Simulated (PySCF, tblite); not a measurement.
# PN: metal-cation adducts, part 2 of 3

tblite 0.8.0 and PySCF 2.14.0. Atoms count from 0. Earlier steps stand in the parts before.

## (15) Harmonic vibrations (CuPN+): PBE0-D3(BJ)/def2-SVP

What the job is given:

```
{"job": {"xc": "PBE0", "basis": "def2-SVP", "d3": "d3bj", "grid": 2, "kind": "hessian"}, "charge": 1, "multiplicity": 1}
N      0.841523     0.062051    -0.008102
P     -0.637635    -0.009070    -0.039555
Cu     2.691543     0.146976     0.029049
```

Standard output:

```text
coarse grid: 18976 points
cycle   1  E = -2034.3966091165  dE =  1.156e+00  |g| = 2.853e+00  |ddm| = 2.486e+00
cycle   2  E = -2031.5203601917  dE =  2.876e+00  |g| = 3.433e+00  |ddm| = 5.103e+00
cycle   3  E = -2032.7163819316  dE = -1.196e+00  |g| = 4.025e+00  |ddm| = 5.512e+00
cycle   4  E = -2027.9596077070  dE =  4.757e+00  |g| = 4.478e+00  |ddm| = 2.720e+00
cycle   5  E = -2035.2317965155  dE = -7.272e+00  |g| = 1.155e+00  |ddm| = 3.377e+00
cycle   6  E = -2034.8670298826  dE =  3.648e-01  |g| = 1.673e+00  |ddm| = 1.672e+00
cycle   7  E = -2035.5122740948  dE = -6.452e-01  |g| = 3.383e-01  |ddm| = 1.366e+00
cycle   8  E = -2035.5319885734  dE = -1.971e-02  |g| = 6.962e-02  |ddm| = 2.085e-01
cycle   9  E = -2035.5333954520  dE = -1.407e-03  |g| = 1.566e-02  |ddm| = 8.291e-02
cycle  10  E = -2035.5334529229  dE = -5.747e-05  |g| = 4.024e-03  |ddm| = 1.899e-02
cycle  11  E = -2035.5334572354  dE = -4.312e-06  |g| = 7.183e-04  |ddm| = 3.636e-03
final grid: 35960 points
cycle  12  E = -2035.5334481137  dE =  6.707e-07  |g| = 1.963e-03  |ddm| = 2.025e-03
cycle  13  E = -2035.5334422102  dE =  5.904e-06  |g| = 5.622e-03  |ddm| = 5.328e-03
cycle  14  E = -2035.5334488800  dE = -6.670e-06  |g| = 3.912e-04  |ddm| = 3.952e-03
cycle  15  E = -2035.5334489085  dE = -2.849e-08  |g| = 3.213e-05  |ddm| = 2.297e-04
cycle  16  E = -2035.5334489088  dE = -3.406e-10  |g| = 7.846e-06  |ddm| = 4.966e-05
cycle  17  E = -2035.5334489089  dE = -3.638e-11  |g| = 1.196e-06  |ddm| = 2.700e-05
converged SCF energy = -2035.5334489089

mode    cm-1
  1     186.6
  2     186.6
  3     339.1
  4    1493.6
ZPE 13.194  H(298)-E 25.921  G(298)-E -53.375 kJ/mol  S 265.96 J/(mol K)
```

Run time: 17 s. Hardware: 1 thread of Arm Neoverse V1, shared host; peak memory 0.76 GiB.

Zero-point energy 13.19 kJ/mol (xTB gave 13.01).

## (16) Single point (CuPN+): wB97X-D3(BJ)/def2-TZVP

Geometry: PBE0-D3(BJ)/def2-SVP.

What the job is given:

```
{"job": {"kind": "sp", "xc": "wB97X", "basis": "def2-TZVP", "d3": "d3bj", "grid": 2}, "charge": 1, "multiplicity": 1}
N      0.841523     0.062051    -0.008102
P     -0.637635    -0.009070    -0.039555
Cu     2.691543     0.146976     0.029049
```

Standard output:

```text
coarse grid: 18976 points
cycle   1  E = -2035.6677274029  dE =  6.196e-01  |g| = 2.849e+00  |ddm| = 1.853e+00
cycle   2  E = -2034.5477058282  dE =  1.120e+00  |g| = 4.947e+00  |ddm| = 2.045e+00
cycle   3  E = -2036.3432912638  dE = -1.796e+00  |g| = 5.593e-01  |ddm| = 1.193e+00
cycle   4  E = -2036.3757795731  dE = -3.249e-02  |g| = 3.901e-02  |ddm| = 2.917e-01
cycle   5  E = -2036.3766188936  dE = -8.393e-04  |g| = 1.931e-02  |ddm| = 7.480e-02
cycle   6  E = -2036.3767303051  dE = -1.114e-04  |g| = 1.298e-02  |ddm| = 2.172e-02
cycle   7  E = -2036.3767910939  dE = -6.079e-05  |g| = 6.081e-03  |ddm| = 1.579e-02
cycle   8  E = -2036.3768054793  dE = -1.439e-05  |g| = 2.321e-03  |ddm| = 9.755e-03
cycle   9  E = -2036.3768092760  dE = -3.797e-06  |g| = 5.580e-04  |ddm| = 6.972e-03
final grid: 35960 points
cycle  10  E = -2036.3768087734  dE = -4.917e-07  |g| = 4.672e-04  |ddm| = 1.790e-03
cycle  11  E = -2036.3768089460  dE = -1.726e-07  |g| = 5.513e-04  |ddm| = 1.150e-03
cycle  12  E = -2036.3768090331  dE = -8.713e-08  |g| = 2.268e-04  |ddm| = 4.034e-04
cycle  13  E = -2036.3768091365  dE = -1.034e-07  |g| = 1.668e-04  |ddm| = 1.518e-03
cycle  14  E = -2036.3768091411  dE = -4.592e-09  |g| = 2.773e-05  |ddm| = 1.529e-04
converged SCF energy = -2036.3768091411
```

Run time: 2.9 s. Hardware: 1 thread of Arm Neoverse V1, shared host.

## (17) Geometry optimisation with GFN2-xTB

This step treats NaPN+, `N#P.[Na+]`.

What the job is given:

```
{"job": {"kind": "relax", "xc": "GFN2-xTB", "basis": "xTB"}, "charge": 1, "multiplicity": 1}
N      0.763200    -0.012300    -0.010600
P     -0.752200     0.017200    -0.046000
Na     3.240400     0.230800     0.044500
```

Standard output:

```text
step      E/eV     max force
  0    -143.01464    4.324
  1    -142.95244    6.943
  2    -143.13932    1.198
  3    -143.14827    0.415
  4    -143.15450    0.562
  5    -143.16604    1.182
  6    -143.19821    2.182
  7    -143.22298    2.010
  8    -143.23857    1.010
  9    -143.24377    0.028
 10    -143.24390    0.009
```

The steps of the relaxation: (the energy doesn't fall at every step)

```
step  energy from step 0 (eV)  largest force (eV/Å)
   0                   0.0000                4.3239
   1                   0.0622                6.9429
   2                  -0.1247                1.1978
   3                  -0.1336                0.4146
   4                  -0.1399                0.5617
   5                  -0.1514                1.1822
   6                  -0.1836                2.1816
   7                  -0.2083                2.0095
   8                  -0.2239                1.0100
   9                  -0.2291                0.0280
  10                  -0.2293                0.0095
```

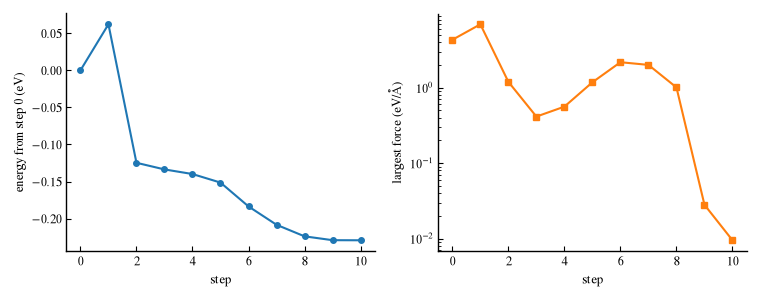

Energy and largest force along the relaxation.

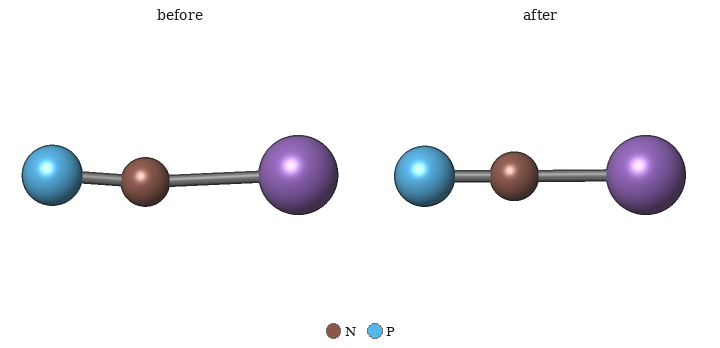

Before and after, at one scale.

Distances of close pairs at the start and the end, largest changes first:

```
  bond  before (Å)  after (Å)  change (Å)
N0–Na2       2.490      2.140      -0.350
 N0–P1       1.516      1.458      -0.059
```

The end geometry stands in the next job.

## (18) Harmonic vibrations with GFN2-xTB

What the job is given:

```
{"job": {"kind": "ir", "xc": "GFN2-xTB", "basis": "xTB"}, "charge": 1, "multiplicity": 1}
N      0.857219     0.059778    -0.009101
P     -0.597982    -0.016457    -0.042094
Na     2.992220     0.192434     0.039114
```

Standard output:

```text
mode    cm-1     km/mol
  1     134.7     42.55
  2     134.7     42.56
  3     209.1     21.35
  4    1596.2     40.78
ZPE 12.410  H(298)-E 26.050  G(298)-E -53.103 kJ/mol  S 265.48 J/(mol K)
```

The strongest bands and the atoms that carry them (share of the mass-weighted mode):

```
cm⁻¹  km/mol              atoms
 135    42.6   N0 79 %, P1 13 %
 135    42.5   N0 79 %, P1 13 %
 209    21.4  Na2 66 %, P1 24 %
1596    40.8   N0 70 %, P1 30 %
```

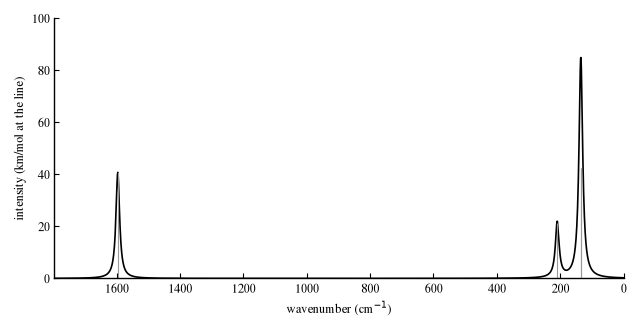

The infrared spectrum from these modes, unscaled. Lines are broadened to a width of 14 cm⁻¹ (Lorentzian).

## (19) Relaxing the molecule at PBE0-D3(BJ)/def2-SVP

This step treats NaPN+, `N#P.[Na+]`.

What the job is given:

```
{"job": {"xc": "PBE0", "basis": "def2-SVP", "d3": "d3bj", "grid": 1, "kind": "geom"}, "charge": 1, "multiplicity": 1}
N      0.857219     0.059778    -0.009101
P     -0.597982    -0.016457    -0.042094
Na     2.992220     0.192434     0.039114
```

Standard output:

```text
step   0  E = -557.68639792  max force = 0.039360
step   1  E = -557.68853184  max force = 0.008727
step   2  E = -557.68882826  max force = 0.001347
step   3  E = -557.68885484  max force = 0.000383
step   4  E = -557.68885585  max force = 0.000021
optimisation converged
```

It took 2.7 s on 1 thread of Arm Neoverse V1, shared host.

Along the way:

```
step  energy from step 0 (eV)  largest force component (eV/Å)
   0                   0.0000                          2.0240
   1                  -0.0581                          0.4488
   2                  -0.0661                          0.0693
   3                  -0.0669                          0.0197
   4                  -0.0669                          0.0011
```

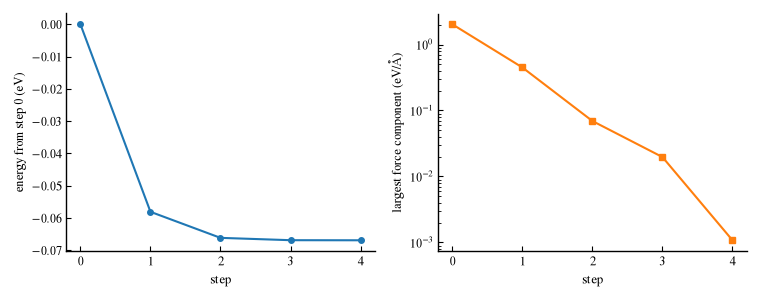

Energy and largest force along the relaxation.

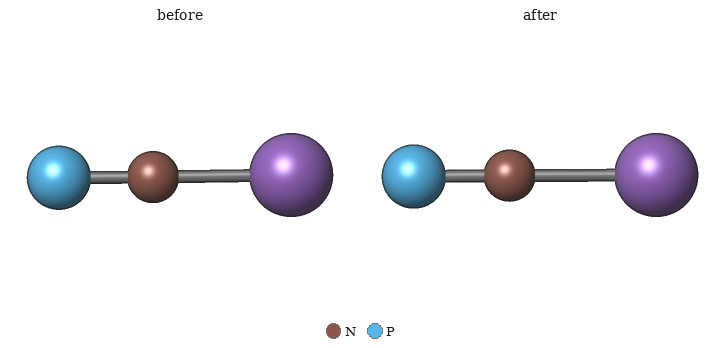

Before and after, at one scale.

Distances of close pairs at the start and the end, largest changes first:

```
  bond  before (Å)  after (Å)  change (Å)
N0–Na2       2.140      2.273      +0.133
 N0–P1       1.458      1.483      +0.025
```

The next job starts from the end point, and lists it.

```
                         at the end point         value
  point group (found at 0.08 Å tolerance)         Cinfv
rotational constants (GHz, main isotopes)  2.713, 2.713
```

## (20) Harmonic vibrations (NaPN+): PBE0-D3(BJ)/def2-SVP

What the job is given:

```
{"job": {"xc": "PBE0", "basis": "def2-SVP", "d3": "d3bj", "grid": 2, "kind": "hessian"}, "charge": 1, "multiplicity": 1}
N      0.820842     0.067328    -0.007355
P     -0.659128    -0.014593    -0.040497
Na     3.090504     0.183778     0.035995
```

Standard output:

```text
coarse grid: 4312 points
cycle   1  E = -557.5617559812  dE =  3.010e-01  |g| = 5.266e-01  |ddm| = 1.874e+00
cycle   2  E = -556.9208067284  dE =  6.409e-01  |g| = 1.551e+00  |ddm| = 1.579e+00
cycle   3  E = -557.6351771696  dE = -7.144e-01  |g| = 5.272e-02  |ddm| = 1.243e+00
cycle   4  E = -557.6360158928  dE = -8.387e-04  |g| = 1.005e-02  |ddm| = 6.113e-02
cycle   5  E = -557.6360416205  dE = -2.573e-05  |g| = 2.789e-03  |ddm| = 1.164e-02
cycle   6  E = -557.6360438440  dE = -2.223e-06  |g| = 4.117e-04  |ddm| = 2.720e-03
final grid: 34232 points
cycle   7  E = -557.6888390824  dE =  1.521e-06  |g| = 5.888e-03  |ddm| = 1.159e-02
cycle   8  E = -557.6887678109  dE =  7.127e-05  |g| = 1.777e-02  |ddm| = 1.608e-02
cycle   9  E = -557.6888476256  dE = -7.981e-05  |g| = 1.981e-04  |ddm| = 1.236e-02
cycle  10  E = -557.6888476364  dE = -1.077e-08  |g| = 1.922e-05  |ddm| = 1.954e-04
cycle  11  E = -557.6888476365  dE = -1.016e-10  |g| = 3.874e-06  |ddm| = 2.638e-05
cycle  12  E = -557.6888476365  dE = -4.775e-12  |g| = 3.951e-07  |ddm| = 5.718e-06
converged SCF energy = -557.6888476365

mode    cm-1
  1     141.6
  2     141.7
  3     257.7
  4    1471.3
ZPE 12.036  H(298)-E 25.431  G(298)-E -53.288 kJ/mol  S 264.03 J/(mol K)
```

It took 6.5 s on 1 thread of Arm Neoverse V1, shared host; peak memory 0.66 GiB.

Zero-point energy 12.04 kJ/mol (xTB gave 12.41).

## (21) Single point (NaPN+): wB97X-D3(BJ)/def2-TZVP

Geometry: PBE0-D3(BJ)/def2-SVP.

What the job is given:

```
{"job": {"kind": "sp", "xc": "wB97X", "basis": "def2-TZVP", "d3": "d3bj", "grid": 2}, "charge": 1, "multiplicity": 1}
N      0.820842     0.067328    -0.007355
P     -0.659128    -0.014593    -0.040497
Na     3.090504     0.183778     0.035995
```

Standard output:

```text
coarse grid: 4312 points
cycle   1  E = -558.2118675497  dE =  1.547e-01  |g| = 4.270e-01  |ddm| = 1.566e+00
cycle   2  E = -558.1499513329  dE =  6.192e-02  |g| = 6.881e-01  |ddm| = 6.362e-01
cycle   3  E = -558.2556023757  dE = -1.057e-01  |g| = 5.079e-02  |ddm| = 3.675e-01
cycle   4  E = -558.2561731826  dE = -5.708e-04  |g| = 1.169e-02  |ddm| = 5.365e-02
cycle   5  E = -558.2562129511  dE = -3.977e-05  |g| = 1.619e-03  |ddm| = 1.718e-02
cycle   6  E = -558.2562142509  dE = -1.300e-06  |g| = 6.750e-04  |ddm| = 2.813e-03
final grid: 34232 points
cycle   7  E = -558.2604753868  dE = -1.207e-05  |g| = 2.127e-03  |ddm| = 1.229e-02
cycle   8  E = -558.2604754527  dE = -6.590e-08  |g| = 1.878e-03  |ddm| = 2.168e-03
cycle   9  E = -558.2604760047  dE = -5.520e-07  |g| = 7.492e-04  |ddm| = 1.168e-03
cycle  10  E = -558.2604761215  dE = -1.168e-07  |g| = 9.650e-05  |ddm| = 4.064e-04
cycle  11  E = -558.2604761252  dE = -3.714e-09  |g| = 1.937e-05  |ddm| = 1.183e-04
converged SCF energy = -558.2604761252
```

It took 1.2 s on 1 thread of Arm Neoverse V1, shared host.

## (22) Metal-cation adducts: wB97X-D3(BJ)/def2-TZVP

This step combines the energies above: geometries from PBE0-D3(BJ)/def2-SVP, zero-point and thermal terms from PBE0-D3(BJ)/def2-SVP.

What the job is given:

```
{"job": {"kind": "mc", "partners": ["Be2+", "Cu+", "Na+"], "geom": {"xc": "PBE0", "basis": "def2-SVP", "d3": "d3bj", "grid": 1}, "hess": 1, "level": {"xc": "wB97X", "basis": "def2-TZVP", "d3": "d3bj"}}, "charge": 0, "multiplicity": 1}
N      0.746975    -0.006133    -0.005339
P     -0.741470     0.008552    -0.022955
```

Output (the driver's rows laid out field by field):

```text
metal-cation adducts, wB97X-D3(BJ)/def2-TZVP // PBE0-D3(BJ)/def2-SVP

row 1
  formula                 BeNP
  charge                  2
  multiplicity            1
  smiles                  N#P.[Be+2]
  kept                    yes
  pieces                  1
  point_group             Cinfv
  partner                 Be2+
  start_atom              0
  bound_to                0 N 1.547
  nearest                 0 N 1.547
  parent_bonds_kept       yes
  electronic              820.89
  enthalpy                815.39
  free_energy             782.16
  partner_charge          1.779

row 2
  formula                 CuNP
  charge                  1
  multiplicity            1
  smiles                  N#P.[Cu+]
  kept                    yes
  pieces                  1
  point_group             Cinfv
  partner                 Cu+
  start_atom              0
  bound_to                0 N 1.852
  nearest                 0 N 1.852
  parent_bonds_kept       yes
  electronic              254.01
  enthalpy                251.54
  free_energy             220.06
  partner_charge          0.812

row 3
  formula                 CuNP
  charge                  1
  multiplicity            1
  smiles                  N#P.[Cu+]
  kept                    yes
  pieces                  1
  point_group             Cinfv
  partner                 Cu+
  start_atom              1
  bound_to                1 P 2.253
  nearest                 1 P 2.253
  parent_bonds_kept       yes
  electronic              62.67
  enthalpy                62.44
  free_energy             32.68
  partner_charge          0.808

row 4
  formula                 NNaP
  charge                  1
  multiplicity            1
  smiles                  N#P.[Na+]
  kept                    yes
  pieces                  1
  point_group             Cinfv
  partner                 Na+
  start_atom              0
  bound_to                0 N 2.273
  nearest                 0 N 2.273
  parent_bonds_kept       yes
  electronic              138.65
  enthalpy                136.68
  free_energy             108.37
  partner_charge          0.908

row 5
  formula                 NNaP
  charge                  1
  multiplicity            1
  smiles                  N#P.[Na+]
  kept                    yes
  pieces                  2
  point_group             Cinfv
  partner                 Na+
  start_atom              1
  nearest                 1 P 3.581
  parent_bonds_kept       yes
  electronic              -10.07
  enthalpy                -11.32
  free_energy             -31.68
  partner_charge          0.958
```

Some single points behind these values are not shown above.

Energy given off on binding (kJ/mol, gas phase, 298 K for the thermal columns):

```
  partner  nearest atom  electronic  enthalpy  free energy
     Be2+    N0, 1.55 Å       820.9     815.4        782.2
Cu+ at N0    N0, 1.85 Å       254.0     251.5        220.1
Cu+ at P1    P1, 2.25 Å        62.7      62.4         32.7
Na+ at N0    N0, 2.27 Å       138.7     136.7        108.4
Na+ at P1    P1, 3.58 Å       -10.1     -11.3        -31.7
```

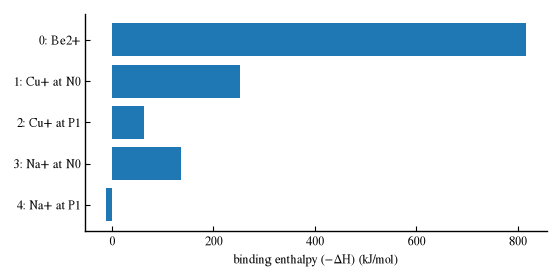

Energy given off on binding, as enthalpies.

## (23) Single point (PN): OPBE/def2-TZVP

Geometry: PBE0-D3(BJ)/def2-SVP.

What the job is given:

```
{"job": {"kind": "sp", "xc": "OPBE", "basis": "def2-TZVP", "grid": 1}, "charge": 0, "multiplicity": 1}
N      0.746975    -0.006133    -0.005339
P     -0.741470     0.008552    -0.022955
```

Standard output:

```text
final grid: 11536 points
cycle   1  E = -395.9248351366  dE =  1.837e-01  |g| = 6.258e-01  |ddm| = 1.525e+00
cycle   2  E = -394.1842063311  dE =  1.741e+00  |g| = 2.240e+00  |ddm| = 2.185e+00
cycle   3  E = -396.0324926968  dE = -1.848e+00  |g| = 8.414e-02  |ddm| = 1.933e+00
cycle   4  E = -396.0349507941  dE = -2.458e-03  |g| = 2.060e-02  |ddm| = 1.310e-01
cycle   5  E = -396.0350882425  dE = -1.374e-04  |g| = 3.519e-03  |ddm| = 3.120e-02
cycle   6  E = -396.0350893590  dE = -1.116e-06  |g| = 1.365e-03  |ddm| = 3.044e-03
cycle   7  E = -396.0350897701  dE = -4.111e-07  |g| = 5.925e-04  |ddm| = 9.555e-04
cycle   8  E = -396.0350898540  dE = -8.398e-08  |g| = 1.634e-04  |ddm| = 2.496e-04
cycle   9  E = -396.0350898611  dE = -7.013e-09  |g| = 3.357e-05  |ddm| = 8.431e-05
converged SCF energy = -396.0350898611
```

It took 0.61 s on 1 thread of Arm Neoverse V1, shared host.

## (24) Single point (BePN (+2)): OPBE/def2-TZVP

Geometry: PBE0-D3(BJ)/def2-SVP.

What the job is given:

```
{"job": {"kind": "sp", "xc": "OPBE", "basis": "def2-TZVP", "grid": 1}, "charge": 2, "multiplicity": 1}
N      0.821817     0.053526    -0.009353
P     -0.669977    -0.005744    -0.041535
Be     2.367657     0.115801     0.024680
```

Standard output:

```text
final grid: 16616 points
cycle   1  E = -409.9114970572  dE =  1.078e+00  |g| = 5.586e-01  |ddm| = 1.930e+00
cycle   2  E = -408.9195294143  dE =  9.920e-01  |g| = 1.909e+00  |ddm| = 1.524e+00
cycle   3  E = -409.9616986119  dE = -1.042e+00  |g| = 2.520e-01  |ddm| = 1.203e+00
cycle   4  E = -409.9824979087  dE = -2.080e-02  |g| = 6.904e-02  |ddm| = 2.382e-01
cycle   5  E = -409.9837499895  dE = -1.252e-03  |g| = 2.559e-02  |ddm| = 6.592e-02
cycle   6  E = -409.9839027457  dE = -1.528e-04  |g| = 5.200e-03  |ddm| = 1.596e-02
cycle   7  E = -409.9839109349  dE = -8.189e-06  |g| = 8.902e-04  |ddm| = 3.732e-03
cycle   8  E = -409.9839111150  dE = -1.801e-07  |g| = 9.222e-05  |ddm| = 5.013e-04
cycle   9  E = -409.9839111180  dE = -3.054e-09  |g| = 7.191e-06  |ddm| = 1.665e-04
converged SCF energy = -409.9839111180
```

It took 1.1 s on 1 thread of Arm Neoverse V1, shared host.

## (25) Single point (Be (+2)): OPBE/def2-TZVP

Geometry: atom.

What the job is given:

```
{"job": {"kind": "sp", "xc": "OPBE", "basis": "def2-TZVP", "grid": 1}, "charge": 2, "multiplicity": 1}
Be     0.000000     0.000000     0.000000
```

Standard output:

```text
final grid: 5088 points
cycle   1  E = -13.6494522835  dE =  1.006e+00  |g| = 6.133e-02  |ddm| = 1.213e+00
cycle   2  E = -13.6497033694  dE = -2.511e-04  |g| = 9.690e-03  |ddm| = 1.860e-02
cycle   3  E = -13.6497082235  dE = -4.854e-06  |g| = 7.891e-05  |ddm| = 2.134e-03
cycle   4  E = -13.6497082237  dE = -2.820e-10  |g| = 8.460e-08  |ddm| = 1.440e-05
converged SCF energy = -13.6497082237
```

It took 0.05 s on 1 thread of Arm Neoverse V1, shared host.

## (26) Single point (CuPN+): OPBE/def2-TZVP

Geometry: PBE0-D3(BJ)/def2-SVP.

What the job is given:

```
{"job": {"kind": "sp", "xc": "OPBE", "basis": "def2-TZVP", "grid": 1}, "charge": 1, "multiplicity": 1}
N      0.841523     0.062051    -0.008102
P     -0.637635    -0.009070    -0.039555
Cu     2.691543     0.146976     0.029049
```

Standard output:

```text
final grid: 18976 points
cycle   1  E = -2023.0633486730  dE =  1.377e+01  |g| = 8.569e+00  |ddm| = 3.197e+00
cycle   2  E = -1983.5093509039  dE =  3.955e+01  |g| = 1.612e+01  |ddm| = 1.376e+01
cycle   3  E = -2030.2938564968  dE = -4.678e+01  |g| = 6.894e+00  |ddm| = 1.113e+01
cycle   4  E = -2030.2806122108  dE =  1.324e-02  |g| = 4.892e+00  |ddm| = 4.742e+00
cycle   5  E = -2032.0263324205  dE = -1.746e+00  |g| = 4.133e+00  |ddm| = 4.019e+00
cycle   6  E = -2028.3873887298  dE =  3.639e+00  |g| = 4.931e+00  |ddm| = 6.588e+00
cycle   7  E = -2035.1524537392  dE = -6.765e+00  |g| = 3.451e+00  |ddm| = 4.275e+00
cycle   8  E = -2036.2553901994  dE = -1.103e+00  |g| = 2.329e+00  |ddm| = 2.586e+00
cycle   9  E = -2036.1837064146  dE =  7.168e-02  |g| = 1.958e+00  |ddm| = 1.214e+00
cycle  10  E = -2036.6730106810  dE = -4.893e-01  |g| = 9.091e-01  |ddm| = 1.201e+00
cycle  11  E = -2036.7610068361  dE = -8.800e-02  |g| = 3.568e-01  |ddm| = 4.381e-01
cycle  12  E = -2036.7688753288  dE = -7.868e-03  |g| = 2.716e-01  |ddm| = 8.860e-02
cycle  13  E = -2036.7801210321  dE = -1.125e-02  |g| = 6.858e-02  |ddm| = 1.707e-01
cycle  14  E = -2036.7811116317  dE = -9.906e-04  |g| = 2.785e-02  |ddm| = 4.747e-02
cycle  15  E = -2036.7812415945  dE = -1.300e-04  |g| = 4.644e-03  |ddm| = 1.881e-02
cycle  16  E = -2036.7812444818  dE = -2.887e-06  |g| = 3.806e-04  |ddm| = 2.417e-03
cycle  17  E = -2036.7812444951  dE = -1.326e-08  |g| = 2.046e-04  |ddm| = 3.146e-04
cycle  18  E = -2036.7812445052  dE = -1.010e-08  |g| = 1.645e-05  |ddm| = 1.719e-04
cycle  19  E = -2036.7812445053  dE = -7.822e-11  |g| = 3.364e-06  |ddm| = 1.654e-05
converged SCF energy = -2036.7812445053
```

Run time: 5.8 s. Hardware: 1 thread of Arm Neoverse V1, shared host.

## (27) Single point (Cu+): OPBE/def2-TZVP

Geometry: atom.

What the job is given:

```
{"job": {"kind": "sp", "xc": "OPBE", "basis": "def2-TZVP", "grid": 1}, "charge": 1, "multiplicity": 1}
Cu     0.000000     0.000000     0.000000
```

Standard output:

```text
final grid: 7440 points
cycle   1  E = -1637.8200645916  dE =  2.734e+00  |g| = 4.856e+00  |ddm| = 1.683e+00
cycle   2  E = -1635.0954641377  dE =  2.725e+00  |g| = 8.290e+00  |ddm| = 3.235e+00
cycle   3  E = -1640.1783779240  dE = -5.083e+00  |g| = 2.309e+00  |ddm| = 1.717e+00
cycle   4  E = -1640.6489239898  dE = -4.705e-01  |g| = 3.522e-01  |ddm| = 5.672e-01
cycle   5  E = -1640.6569016372  dE = -7.978e-03  |g| = 1.125e-01  |ddm| = 5.159e-02
cycle   6  E = -1640.6579495535  dE = -1.048e-03  |g| = 1.512e-02  |ddm| = 2.432e-02
cycle   7  E = -1640.6579710143  dE = -2.146e-05  |g| = 1.509e-03  |ddm| = 4.622e-03
cycle   8  E = -1640.6579711645  dE = -1.501e-07  |g| = 1.687e-04  |ddm| = 2.903e-04
cycle   9  E = -1640.6579711667  dE = -2.219e-09  |g| = 6.313e-06  |ddm| = 3.871e-05
converged SCF energy = -1640.6579711667
```

Run time: 0.3 s. Hardware: 1 thread of Arm Neoverse V1, shared host.

(Continued in part 3 of 3.)
